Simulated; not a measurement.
# Cooling Bi7.4O65.4Te27.2 (162 atoms) from the melt by DFT dynamics, part 4 of 7

What local order forms when Bi7.4O65.4Te27.2 (162 atoms) is quenched by DFT dynamics?

Kohn-Sham DFT, PBE+D3(BJ), PAW (set soft_2, large core), plane waves.

The cell: 12 Bi, 106 O and 44 Te. Sampling is at Γ alone, for a cell whose shortest periodic width is 14 Å. The levels lack spin–orbit coupling.

So far, density (g/cm³): step 5 (local order late in the run) 6.03.

### 7. Held at 300 K

A hold at room temperature samples the structure of the quenched cell.

The input, input.yaml:

```yaml
crystal:
  lattice:
    - [13.9311, 0.0, 0.0]
    - [0.0, 13.9311, 0.0]
    - [0.0, 0.0, 13.9311]
  atoms:
    - { symbol: Bi, position: [0.40919, 0.14294, 0.70162] }
    - { symbol: Bi, position: [0.37215, 0.64346, 0.45913] }
    - { symbol: Bi, position: [0.09073, 0.95643, 0.13109] }
    - { symbol: Bi, position: [0.96963, 0.81788, 0.41214] }
    - { symbol: Bi, position: [0.96592, 0.3418, 0.83951] }
    - { symbol: Bi, position: [0.75013, 0.63055, 0.92596] }
    - { symbol: Bi, position: [0.78773, 0.12963, 0.80862] }
    - { symbol: Bi, position: [0.34774, 0.05961, 0.08241] }
    - { symbol: Bi, position: [0.17694, 0.06611, 0.55364] }
    - { symbol: Bi, position: [0.44702, 0.6587, 0.05378] }
    - { symbol: Bi, position: [0.62699, 0.52873, 0.42481] }
    - { symbol: Bi, position: [0.88803, 0.5669, 0.33353] }
    - { symbol: O, position: [0.22606, 0.92013, 0.0667] }
    - { symbol: O, position: [0.43355, 0.62506, 0.85691] }
    - { symbol: O, position: [0.05583, 0.10212, 0.66551] }
    - { symbol: O, position: [0.77819, 0.48913, 0.04429] }
    - { symbol: O, position: [0.88929, 0.36259, 0.98936] }
    - { symbol: O, position: [0.52307, 0.81422, 0.89794] }
    - { symbol: O, position: [0.50306, 0.2694, 0.3646] }
    - { symbol: O, position: [0.11549, 0.77299, 0.43247] }
    - { symbol: O, position: [0.22392, 0.57888, 0.45993] }
    - { symbol: O, position: [0.96459, 0.32599, 0.36467] }
    - { symbol: O, position: [0.17451, 0.98706, 0.71989] }
    - { symbol: O, position: [0.08878, 0.80437, 0.19478] }
    - { symbol: O, position: [0.37429, 0.56159, 0.14721] }
    - { symbol: O, position: [0.14664, 0.11016, 0.0828] }
    - { symbol: O, position: [0.35395, 0.30916, 0.68817] }
    - { symbol: O, position: [0.28936, 0.68968, 0.71878] }
    - { symbol: O, position: [0.84007, 0.60526, 0.17464] }
    - { symbol: O, position: [0.28745, 0.88503, 0.36111] }
    - { symbol: O, position: [0.97392, 0.9683, 0.77464] }
    - { symbol: O, position: [0.50325, 0.34845, 0.98707] }
    [... 124 atom lines left out ...]
    - { symbol: Te, position: [0.50247, 0.46676, 0.90947] }
    - { symbol: Te, position: [0.39616, 0.34363, 0.07685] }
    - { symbol: Te, position: [0.8612, 0.92862, 0.65688] }
    - { symbol: Te, position: [0.75384, 0.35056, 0.99454] }
    - { symbol: Te, position: [0.71557, 0.98626, 0.44711] }
    - { symbol: Te, position: [0.87299, 0.3076, 0.224] }
kpoints:
  mp_grid: { grid: [1, 1, 1] }
hamiltonian:
  xc: pbe
  pseudopotentials: { kind: paw, core: large }
  dispersion: d3bj
scf:
  occupations: { method: fermi_dirac, width: 0.05 }
output:
  forces: true
md:
  timestep: 2
  n_steps: 800
  ensemble: nvt_nose_hoover
  temperature: 300
  initial_velocities: maxwell_boltzmann
  seed: 5625
```

Run with:

```
$ dft run input.yaml --threads 32 --pin off --max-ram 92160MiB --backend cuda --events-out ev --progress --plain --runs-dir out --max-vram 78GiB
```

Numbers of over 12 decimals in the logs are rounded to 6 here.

Output:

```text
[...]
Crystal: 162 atoms, lattice volume = 2703.686 Å³
Basis set: ecut = 420 eV, 52635 PW (Γ), exchange–correlation on 192×192×192 points (8 copies of the dense FFT grid, shifted against one another)
Bands: 702, of which v1, the nominal top of the filled ones, is band 540 counted from 1 (539 counted from 0)
Symmetry: 1 space group operations
k-points: 1
[...]
SCF iter   1: F=—  HF=-426470.687419 eV  |F-HF|=—  |Δ(HF+E_count)|=         —  Δρ=8.54e-2  dr2=2.55e2  ethr=3.10e-3  ⟨swp⟩=6.0  Hψ=2797  notcnv=0
[...]
SCF iter   2: F=—  HF=-426410.707469 eV  |F-HF|=—  |Δ(HF+E_count)|=    6.00e1  Δρ=4.31e-2  dr2=3.24e1  ethr=3.10e-3  ⟨swp⟩=3.0  Hψ=1395  notcnv=0  defer=138
[...]
SCF iter  15: F=-426402.941754 eV  HF=-426402.941754 eV  |F-HF|=9.84e-9  |Δ(HF+E_count)|=   6.91e-8  Δρ=1.43e-6  dr2=5.66e-8  ethr=9.26e-12  ⟨swp⟩=4.0  Hψ=2043  notcnv=0
SCF 1 converged in 15 iterations: F = -426402.941754 eV  dr2 = 5.66e-8
[...]
md step     0: t =     0.00 fs  T =   300.0 K  F+E_penalty+E_count = -426402.94175380 eV  E_kin = 6.243258 eV  conserved = -426396.69849586 eV  (15 SCF iters)
[... from here on, the SCF cycles and remarks between the steps are left out ...]
md step    72: t =   144.00 fs  T =   335.3 K  F+E_penalty+E_count = -426404.78157442 eV  E_kin = 6.978596 eV  conserved = -426396.70119589 eV  (4 SCF iters)
md step   153: t =   306.00 fs  T =   325.7 K  F+E_penalty+E_count = -426405.88025192 eV  E_kin = 6.779032 eV  conserved = -426396.70748156 eV  (4 SCF iters)
md step   234: t =   468.00 fs  T =   270.0 K  F+E_penalty+E_count = -426405.57170574 eV  E_kin = 5.618407 eV  conserved = -426396.70565597 eV  (5 SCF iters)
md step   315: t =   630.00 fs  T =   314.4 K  F+E_penalty+E_count = -426406.92545555 eV  E_kin = 6.543584 eV  conserved = -426396.70920815 eV  (5 SCF iters)
md step   396: t =   792.00 fs  T =   301.3 K  F+E_penalty+E_count = -426407.81135413 eV  E_kin = 6.271216 eV  conserved = -426396.70923213 eV  (5 SCF iters)
md step   477: t =   954.00 fs  T =   248.2 K  F+E_penalty+E_count = -426406.62180299 eV  E_kin = 5.165021 eV  conserved = -426396.70908002 eV  (5 SCF iters)
md step   558: t =  1116.00 fs  T =   275.6 K  F+E_penalty+E_count = -426406.15810372 eV  E_kin = 5.735453 eV  conserved = -426396.70597521 eV  (5 SCF iters)
md step   639: t =  1278.00 fs  T =   333.7 K  F+E_penalty+E_count = -426407.32785315 eV  E_kin = 6.945564 eV  conserved = -426396.70962598 eV  (4 SCF iters)
md step   720: t =  1440.00 fs  T =   264.2 K  F+E_penalty+E_count = -426407.11632989 eV  E_kin = 5.497973 eV  conserved = -426396.70923863 eV  (10 SCF iters)
md step   792: t =  1584.00 fs  T =   293.4 K  F+E_penalty+E_count = -426407.67841884 eV  E_kin = 6.104900 eV  conserved = -426396.71109966 eV  (5 SCF iters)
md step   799: t =  1598.00 fs  T =   292.2 K  F+E_penalty+E_count = -426407.60891493 eV  E_kin = 6.081456 eV  conserved = -426396.70867105 eV  (5 SCF iters)
md step   800: t =  1600.00 fs  T =   292.5 K  F+E_penalty+E_count = -426407.60790527 eV  E_kin = 6.086178 eV  conserved = -426396.70878173 eV  (10 SCF iters)
SCF converged after 10 iterations
Free energy (F): -426407.607905 eV
[...]
Internal energy: -426407.607898 eV  (E = F + TS)
E sigma→0 (E₀):  -426407.607902 eV
Entropy (-TS):   -0.000007 eV (-0.000 meV/atom)
Fermi energy:    7.283609 eV
[...]
--- Forces (eV/Å), atoms counted from 1 ---
[... 162 lines of forces left out ...]
  max |Σ_I F_I| component: 7.87e-5 eV/Å
--- MD trajectory: 800 steps, t = 0.0 → 1600.0 fs ---
[...]
conserved energy: peak-to-peak 2.025e-2 eV (1.250e-4 eV/atom) over 1600.0 fs
```

The job ended after 6.9 min (1 × NVIDIA GB200 with 32 threads of Arm Neoverse V2, shared host; peak memory 1.5 GiB).

That memory is the host's.

Rows from the run:

```
time (fs)  T (K)  potential (meV/atom)  conserved (meV/atom)
      0.0    300                   0.0                  0.00
    108.0    328                  -7.5                 -0.02
    216.0    318                 -12.7                 -0.02
    324.0    292                 -14.8                 -0.03
    432.0    315                 -20.7                 -0.04
    532.0    306                 -22.4                 -0.06
    630.0    314                 -24.6                 -0.07
    738.0    334                 -30.6                 -0.08
    864.0    264                 -27.1                 -0.07
    972.0    250                 -22.1                 -0.06
   1066.0    314                 -25.7                 -0.07
   1170.0    322                 -24.5                 -0.05
   1278.0    334                 -27.1                 -0.07
   1386.0    306                 -28.4                 -0.07
   1494.0    277                 -28.2                 -0.07
   1600.0    292                 -28.8                 -0.06
```

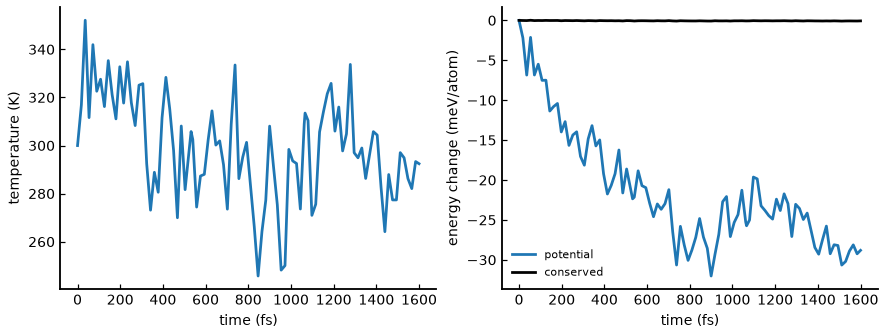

Temperature and energies against time.

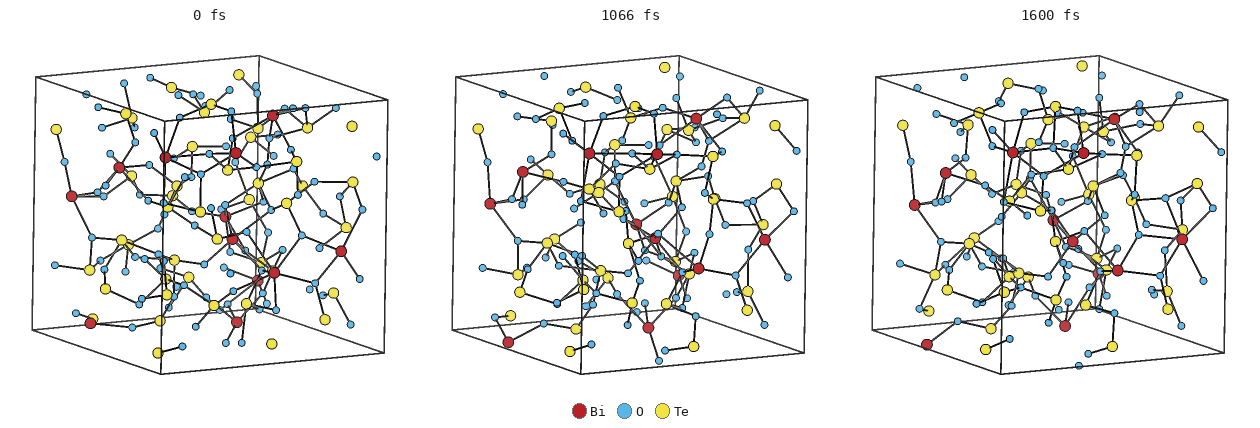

3 frames of the run. Bonds to atoms that aren't drawn are left out.

Mean square displacement from the first frame to the last: Bi 0.54 Å², O 0.61 Å², Te 0.27 Å².

The mean square displacement by time lag:

```
time lag (fs)  Bi (Å²)  O (Å²)  Te (Å²)
            2   1.7e-5  1.8e-4   2.6e-5
           34  0.00468  0.0326  0.00664
          100   0.0328  0.0925   0.0383
          134   0.0510   0.113   0.0549
          200   0.0840   0.151   0.0817
          234   0.0987   0.167   0.0931
          268    0.112   0.182    0.104
          334    0.133   0.209    0.121
          366    0.141   0.221    0.127
          434    0.155   0.250    0.138
          466    0.160   0.261    0.143
          534    0.171   0.283    0.152
          566    0.176   0.296    0.156
          600    0.182   0.308    0.160
          666    0.197   0.329    0.165
          700    0.207   0.341    0.168
          766    0.228   0.368    0.174
          800    0.238   0.383    0.177
```

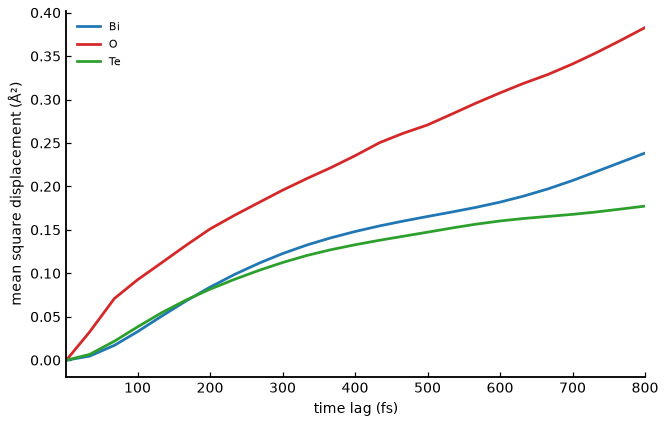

Mean square displacement, plotted against time lag.

The vibrational density of states has structure finer than the step of the table below, so its rows give means over 100 cm⁻¹, whole bins alone (the curve runs from 0 to 1496 cm⁻¹). Peaks (cm⁻¹: height): Bi 52.0: 0.814; O 182.1: 1.45, 273.2: 1.65, 663.5: 0.878; Te 78.1: 1.83.

From 641 steps of 2.0 fs, resolution about 26 cm-1. The vibrational density of states by wavenumber; means over each step; values in 1e-3 per cm⁻¹:

```
wavenumber (cm⁻¹)       Bi        O       Te
              100    0.499    0.958     1.52
              200   0.0784     1.30    0.529
              300   0.0157     1.25    0.189
              400  0.00589    0.660   0.0616
              500  0.00128    0.417   0.0364
              600  0.00109    0.576   0.0531
              700   6.8e-4    0.666   0.0560
              800   9.0e-5   0.0788  0.00626
              900   1.8e-5   0.0196   5.1e-4
             1000   7.8e-6  0.00244   2.0e-4
             1100   3.2e-6  0.00142   1.4e-4
             1200   1.2e-6  0.00114   1.4e-4
             1300        0  0.00112   1.5e-4
             1400        0   6.3e-4   8.2e-5
```

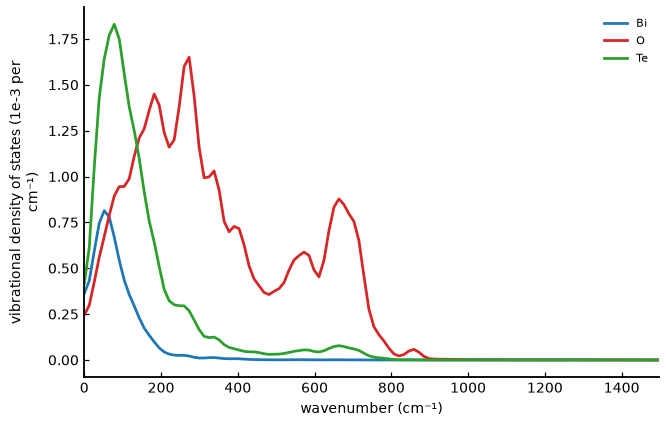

Vibrational density of states, plotted against wavenumber.

Over the second half of 1600 fs the temperature averages 290 K with swings of 20 K r.m.s. The conserved energy stays within 0.12 meV/atom, peak to peak. From first frame to last O has the largest mean square displacement, 0.61 Å² at the end; the farthest move is 2.33 Å. The vibrational density of states (Bi) has its highest peak at 52 cm⁻¹. The run spans 1.60 ps, short against slow rearrangements.

### 8. Distances and neighbours late in the run

The g(r) is a mean over the second half; what follows it is taken at the last frame.

Density 6.03 g/cm³, 16.69 Å³ an atom.

Mean of 14 frames. Pair distribution functions g(r), in bins of 0.2 Å:

```
r (Å)  total   O-O  O-Te  O-Bi  Te-Te  Te-Bi  Bi-Bi
 1.40   0.04  0.09  0.00  0.00   0.00   0.00   0.00
 1.60   0.00  0.00  0.00  0.00   0.00   0.00   0.00
 1.80   0.83  0.00  2.34  0.00   0.00   0.00   0.00
 2.00   1.87  0.00  5.20  0.20   0.00   0.00   0.00
 2.20   0.76  0.00  1.15  3.66   0.00   0.00   0.00
 2.40   0.67  0.12  0.70  3.79   0.00   0.00   0.00
 2.60   0.95  1.26  0.71  1.69   0.00   0.00   0.00
 2.80   1.44  2.67  0.58  0.89   0.00   0.00   0.00
 3.00   1.18  2.10  0.58  0.76   0.01   0.02   0.00
 3.20   0.86  1.26  0.66  0.45   0.47   0.27   0.00
 3.40   0.84  0.91  0.64  0.53   1.74   1.10   0.00
 3.60   0.89  0.67  0.71  0.56   2.29   3.24   0.32
 3.80   0.88  0.62  0.77  0.57   1.83   3.44   1.53
 4.00   0.89  0.61  0.94  0.72   1.37   2.61   3.06
 4.20   0.96  0.82  1.04  0.88   1.36   1.16   0.55
 4.40   1.04  0.98  1.19  0.87   1.03   1.00   0.33
 4.60   1.19  1.10  1.39  1.12   0.96   1.04   1.06
 4.80   1.14  1.11  1.19  1.27   1.01   0.92   0.74
 5.00   1.11  1.14  1.08  1.47   0.86   0.68   0.56
 5.20   1.06  1.13  1.02  1.29   0.81   0.50   0.16
 5.40   0.96  1.06  0.95  1.00   0.80   0.45   0.25
 5.60   0.97  1.08  0.96  0.89   0.76   0.65   0.79
 5.80   0.96  0.95  1.07  0.85   0.73   0.71   0.25
 6.00   0.95  0.90  1.06  0.90   0.81   0.86   1.03
 6.20   0.92  0.87  0.96  1.00   0.88   0.86   1.03
 6.40   0.93  0.89  0.91  1.00   1.15   1.10   0.44
 6.60   0.98  0.92  0.95  1.01   1.20   1.23   1.44
 6.80   1.01  1.02  0.97  0.94   1.19   1.11   1.20
```

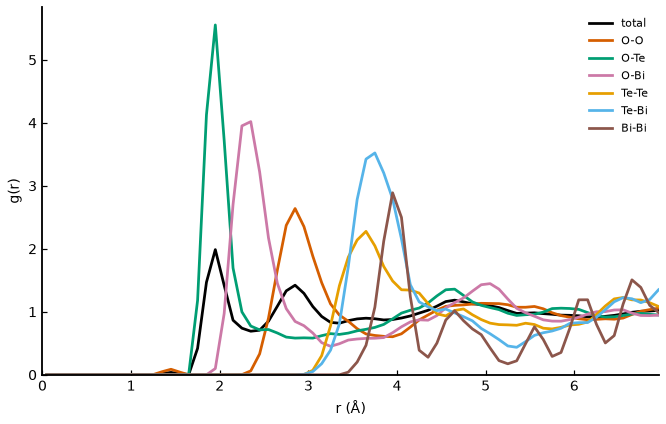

Pair distribution functions, lightly smoothed.

Bonds by pair of elements; cutoffs follow the first minimum of g(r), held within bounds set by covalent radii, and pairs that aren't listed don't count as bonded:

```
pair A-B  cutoff (Å)  bonds  mean length (Å)  spread (Å)  shortest (Å)  B about A  A about B
     O-O        1.49      1             1.47           0          1.47      0.019      0.019
    O-Te        2.43    158             2.01       0.139          1.82       1.49       3.59
    O-Bi        2.85     70             2.43       0.192          2.11       0.66       5.83
```

The cutoff for O-Bi falls short of the minimum of g(r), so counts run low and odd coordinations can be artefacts.

How many atoms have how many bonded neighbours:

```
element  mean  1   2   3   4  5  6  7  8
     Bi  5.83  0   0   0   3  1  5  1  2
      O  2.17  7  74  25   0  0  0  0  0
     Te  3.59  0   0  20  22  2  0  0  0
```

For some of the pairs, g(r) has its first main peak near 2.8 Å (O-O), 1.9 Å (O-Te), 2.4 Å (O-Bi), 3.6 Å (Te-Te), 3.8 Å (Te-Bi) and 4.0 Å (Bi-Bi). 1 O–O bond of about 1.47 Å is present, a peroxide length; random starts, short melts and fast quenches favour such defects.

[end of part 4 of 7]

[Logs are printed without paths, hosts, clocks, repeated set-up lines and the standing remarks that a program may print on its own settings, such as how far it seeks lower states.]

[Hosts, paths, dates, database ids (printed as entryN), source tags and the programs' standing remarks are cut or masked in the printed files.]
